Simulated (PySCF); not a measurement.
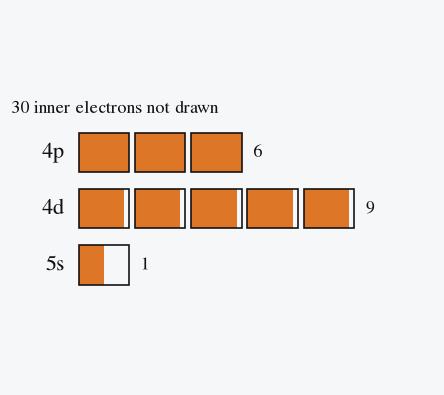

The outer shells of the nominal configuration: a box for each of the 2l + 1 orbitals, shaded by the share of the shell that is filled, with the electron count at the right.

# Atomic calculation, with input and output: Pd

System: Pd, configuration 1s2 2s2 2p6 3s2 3p6 3d10 4s2 4p6 4d9 5s1, multiplicity 3.
Method: unrestricted r2SCAN0, def2-QZVPPD with ECP28, scalar-relativistic core potential (PySCF).

## Log (extracts)
```
damping factor = 0
level_shift factor = 0
DIIS = <class 'pyscf.scf.diis.CDIIS'>
diis_start_cycle = 1
diis_space = 10
diis_damp = 0
SCF conv_tol = 1e-09
SCF conv_tol_grad = None
number electrons alpha = 10  beta = 8
XC functionals = HYB_MGGA_XC_R2SCAN0
    M. Bursch, H. Neugebauer, S. Ehlert, and S. Grimme.,  J. Chem. Phys. 156, 134105 (2022)
cycle= 1 E= -127.839296593788  delta_E= -0.00905  |g|= 0.0444  |ddm|= 0.221
cycle= 2 E= -127.839495139964  delta_E= -0.000199  |g|= 0.0462  |ddm|= 0.105
cycle= 3 E= -127.840100455494  delta_E= -0.000605  |g|= 0.00666  |ddm|= 0.0264
cycle= 4 E= -127.840127858598  delta_E= -2.74e-05  |g|= 0.00134  |ddm|= 0.023
cycle= 5 E= -127.840132155743  delta_E= -4.3e-06  |g|= 0.000307  |ddm|= 0.013
cycle= 6 E= -127.840132524224  delta_E= -3.68e-07  |g|= 0.000119  |ddm|= 0.00236
cycle= 7 E= -127.8401325922  delta_E= -6.8e-08  |g|= 3.43e-05  |ddm|= 0.000816
cycle= 8 E= -127.840132593802  delta_E= -1.6e-09  |g|= 4.24e-06  |ddm|= 0.000172
cycle= 9 E= -127.840132593818  delta_E= -1.58e-11  |g|= 2.76e-07  |ddm|= 1.84e-05
converged SCF energy = -127.840132593818  <S^2> = 2.0019909  2S+1 = 3.001327
```

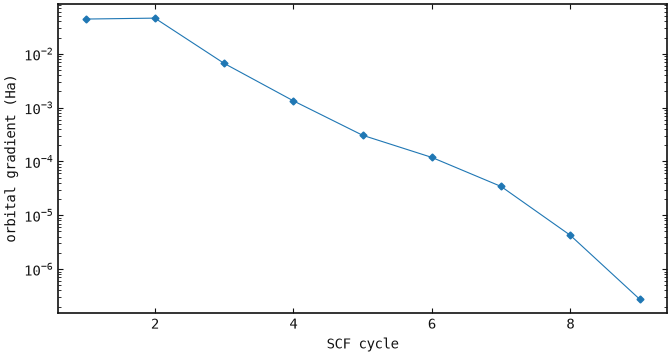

Convergence: orbital gradient against the SCF cycle. The residual falls almost steadily, with no more than small rises or pauses. It goes from 0.044 to 2.8×10⁻⁷ in 9 steps.

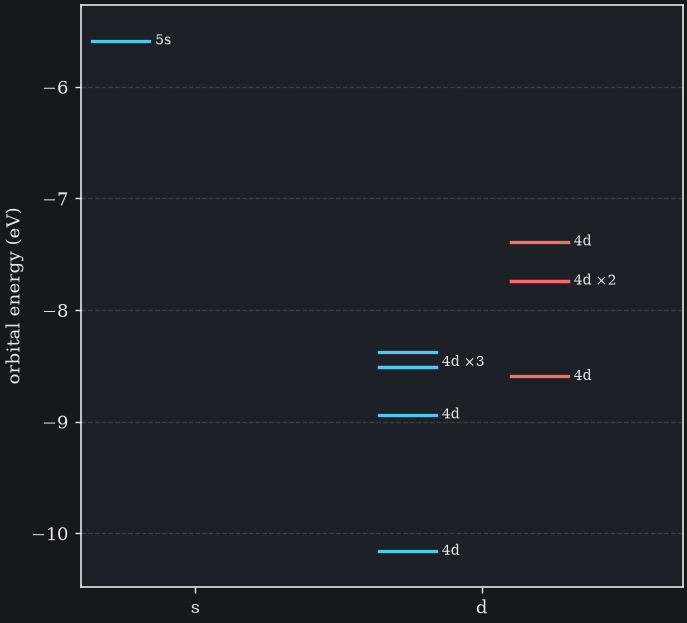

Orbital energies of the mean field, from the top down to −10.2 eV, by angular momentum, α spin at the left of each column and β at the right; ×n counts the orbitals under one label. The highest filled orbital is 5s α at −5.59 eV, the lowest empty one d β at −3.12 eV.

## Input file
```python
from pyscf import gto, scf, dft, mp, cc
mol = gto.M(atom="Pd 0 0 0", charge=0, spin=2, symmetry="D2h",
            basis="def2-QZVPPD",
            ecp="def2-QZVPPD")
mf = dft.UKS(mol, xc="HYB_MGGA_XC_R2SCAN0")
mf.irrep_nelec = {'Ag': (4, 2), 'B1g': (1, 1), 'B2g': (1, 1), 'B3g': (1, 1), 'B1u': (1, 1), 'B2u': (1, 1), 'B3u': (1, 1)}
mf.kernel()
```

The script is an equivalent of what the driver set up; the driver started from orbitals of its own, so the log can be shorter than this script's would be, and it computed the properties (radii, ⟨L²⟩, response) afterwards. It held the occupations shell by shell, which the script's counts by irreducible representation don't always enforce.

## Summary

- outcome: converged
- total energy (valence electrons, under a core potential): −127.840133 hartree
- ⟨S²⟩: 2.002
- ⟨L²⟩: 6.02
- SCF iterations: 9
- hardware: 1 CPU thread, shared host
- CPU time: 5.3 s (integrals apart)

## Notes

This is not the ground configuration of the species.
